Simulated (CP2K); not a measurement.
**C3H6OSi (SMILES O[SiH]1C=CC1) at GFN1-xTB**

What is the energy change on altering one bond length of C3H6OSi at GFN1-xTB? 

Program for the calculation: CP2K 2026.2.

1 further run of the same task is left out (set aside as unsound or not needed).

**1. The structure to begin with**

C3H6OSi: 11 atoms, total charge 0, spin state singlet. As SMILES, `O[SiH]1C=CC1`. The coordinates come from a GFN2-xTB relaxation. This is one conformer, not always the lowest.

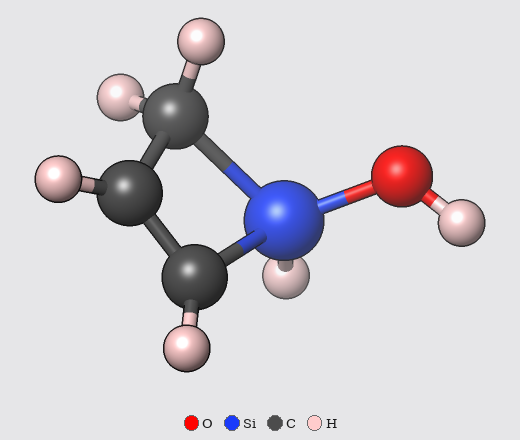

Viewed from a chosen angle; oxygen red, silicon blue, carbon dark grey, hydrogen pink.

**2. A single-point energy at GFN1-xTB**

Contents of job.inp:

```
&GLOBAL
    PROJECT job
    RUN_TYPE ENERGY
    PRINT_LEVEL MEDIUM
&END

&FORCE_EVAL
    METHOD Quickstep
    &DFT
        CHARGE 0
        MULTIPLICITY 1
        &QS
            METHOD XTB
            EPS_DEFAULT 1.0E-10
            &XTB
                GFN_TYPE 1
                CHECK_ATOMIC_CHARGES F
            &END
        &END
        # no periodic images
        &POISSON
            PERIODIC NONE
            POISSON_SOLVER ANALYTIC
        &END
        &SCF
            SCF_GUESS ATOMIC
            EPS_SCF 1.0E-06
            MAX_SCF 80
            ADDED_MOS 4
            &DIAGONALIZATION
                ALGORITHM STANDARD
            &END
            &MIXING
                METHOD DIRECT_P_MIXING
                ALPHA 0.4
            &END
        &END
        &PRINT
            &MOMENTS
                PERIODIC F
                REFERENCE COM
                MAX_MOMENT 1
            &END
            &MO ON
                ENERGIES T
                OCCUPATION_NUMBERS T
                NDIGITS 6
                &EACH
                    QS_SCF 0
                &END
                ADD_LAST NUMERIC
            &END
            &HIRSHFELD OFF
            &END
        &END
    &END
    &SUBSYS
        # vacuum box
        &CELL
            ABC [angstrom] 11.5 12 11.6
            PERIODIC NONE
        &END
        &COORD
            O     -0.265180     1.985740     0.950660
            Si     0.271750     0.454590     0.841400
            C     -0.903850    -0.922850     0.296040
            C     -0.339300    -1.045710    -0.906650
            C      0.749890    -0.007680    -0.958100
            H     -0.734070     2.300380     1.718680
            H      1.201220     0.154370     1.927750
            H     -1.720830    -1.507270     0.689310
            H     -0.578040    -1.728470    -1.708810
            H      0.580320     0.748720    -1.722030
            H      1.738100    -0.431830    -1.128250
        &END
        &TOPOLOGY
            &CENTER_COORDINATES
            &END
        &END
    &END
&END
```

Started as:

```bash
$ OMP_NUM_THREADS=1 cp2k.psmp -i job.inp > job.out 2>&1
```

Log:

```text
CP2K| version string:                                       CP2K version 2026.2
[...]
 GLOBAL| Method name                                                        CP2K
[...]
 GLOBAL| Run type                                                         ENERGY
[...]
                             - Atoms:                                         11
[...]
                             - Spherical basis functions:                     37
[...]
 Number of electrons:                                                         28
[...]
     1 P_Mix/Diag. 0.40E+00    0.0     0.55886540       -16.0574657592 -1.61E+01
[...]
    20 DIIS/Diag.  0.51E-06    0.0     0.00000066       -16.1439490903 -3.98E-13
  *** SCF run converged in    20 steps ***
[...]
 TB_DIPOLE| Moment [Debye]         -0.28112129       0.43515585       1.50678376
 TB_DIPOLE| Derivative [a.u.]       0.00000000       0.00000000       0.00000000
[...]
 ENERGY| Total FORCE_EVAL ( QS ) energy [hartree]            -16.143949090255944
[...]
```

Run time: 0.42 s. Hardware: 1 thread of Arm Neoverse V1, shared host.

**3. The distorted shape**

Contents of run.inp:

```
&GLOBAL
  PROJECT run
  RUN_TYPE ENERGY
  PRINT_LEVEL MEDIUM
&END GLOBAL

&FORCE_EVAL
  METHOD QS
  &DFT
    CHARGE 0
    MULTIPLICITY 1
    ! Quickstep
    &QS
      METHOD XTB
      EPS_DEFAULT 1.0E-10
      &XTB
        GFN_TYPE 1
        CHECK_ATOMIC_CHARGES F
      &END XTB
    &END QS
    &POISSON
      PERIODIC NONE
      POISSON_SOLVER ANALYTIC
    &END POISSON
    &SCF
      SCF_GUESS ATOMIC
      EPS_SCF 1.0E-06
      MAX_SCF 80
      ADDED_MOS 4
      &DIAGONALIZATION
        ALGORITHM STANDARD
      &END DIAGONALIZATION
      &MIXING
        METHOD DIRECT_P_MIXING
        ALPHA 0.4
      &END MIXING
    &END SCF
    &PRINT
      &MOMENTS
        PERIODIC F
        REFERENCE COM
        MAX_MOMENT 1
      &END MOMENTS
      &MO ON
        ENERGIES T
        OCCUPATION_NUMBERS T
        NDIGITS 6
        &EACH
          QS_SCF 0
        &END EACH
        ADD_LAST NUMERIC
      &END MO
      &HIRSHFELD OFF
      &END HIRSHFELD
    &END PRINT
  &END DFT
  ! structure
  &SUBSYS
    &CELL
      ABC [angstrom] 11.5 12 11.5
      PERIODIC NONE
    &END CELL
    &COORD
      O     -0.172232     1.955718     1.059296
      Si     0.364698     0.424568     0.950036
      C     -0.810902    -0.952872     0.404676
      C     -0.246352    -1.075732    -0.798014
      C      0.842838    -0.037702    -0.849464
      H     -0.641122     2.270358     1.827316
      H      1.201220     0.154370     1.927750
      H     -1.627882    -1.537292     0.797946
      H     -0.485092    -1.758492    -1.600174
      H      0.673268     0.718698    -1.613394
      H      1.831048    -0.461852    -1.019614
    &END COORD
    &TOPOLOGY
      &CENTER_COORDINATES
      &END CENTER_COORDINATES
    &END TOPOLOGY
  &END SUBSYS
&END FORCE_EVAL
```

Started as:

```bash
$ OMP_NUM_THREADS=1 cp2k.psmp run.inp > run.out
```

Log:

```text
CP2K| version string:                                       CP2K version 2026.2
[...]
 GLOBAL| Method name                                                        CP2K
[...]
 GLOBAL| Run type                                                         ENERGY
[...]
                             - Atoms:                                         11
[...]
                             - Spherical basis functions:                     37
[...]
 Number of electrons:                                                         28
[...]
     1 P_Mix/Diag. 0.40E+00    0.0     0.56352671       -16.0487707453 -1.60E+01
[...]
    20 DIIS/Diag.  0.61E-06    0.0     0.00000058       -16.1365872396 -1.79E-12
  *** SCF run converged in    20 steps ***
[...]
 TB_DIPOLE| Moment [Debye]         -0.17296053       0.43419705       1.65251072
 TB_DIPOLE| Derivative [a.u.]       0.00000000       0.00000000       0.00000000
[...]
 ENERGY| Total FORCE_EVAL ( QS ) energy [hartree]            -16.136587239571117
[...]
```

Wall time 0.38 s (1 thread of Arm Neoverse V1, shared host).

**4. Outcome**

At GFN1-xTB:

```
                                                          quantity         value
                                         first shape: total energy  -16.14395 Eh
            first shape: dipole moment (from atomic charges alone)        1.59 D
                                          first shape: HOMO energy     -11.03 eV
                                          first shape: LUMO energy      -6.46 eV
                                        first shape: HOMO–LUMO gap       4.57 eV
                                    first shape: dispersion energy  -9.59 kJ/mol
                                     distorted shape: total energy  -16.13659 Eh
        distorted shape: dipole moment (from atomic charges alone)        1.72 D
                                      distorted shape: HOMO energy     -11.03 eV
                                      distorted shape: LUMO energy      -6.45 eV
                                    distorted shape: HOMO–LUMO gap       4.58 eV
                                distorted shape: dispersion energy  -9.62 kJ/mol
energy change with the Si2–H7 bond shortened from 1.461 to 1.315 Å      0.200 eV
```

With the Si2–H7 bond shortened from 1.461 to 1.315 Å the energy rises by 0.20 eV (19.3 kJ/mol). The first shape isn't relaxed at this level, so the change isn't measured from a minimum. The dipole (first shape) comes from point charges on the atoms alone, without atomic dipoles, so it is partial. The dipole (distorted shape) comes from point charges on the atoms alone, without atomic dipoles, so it is partial.
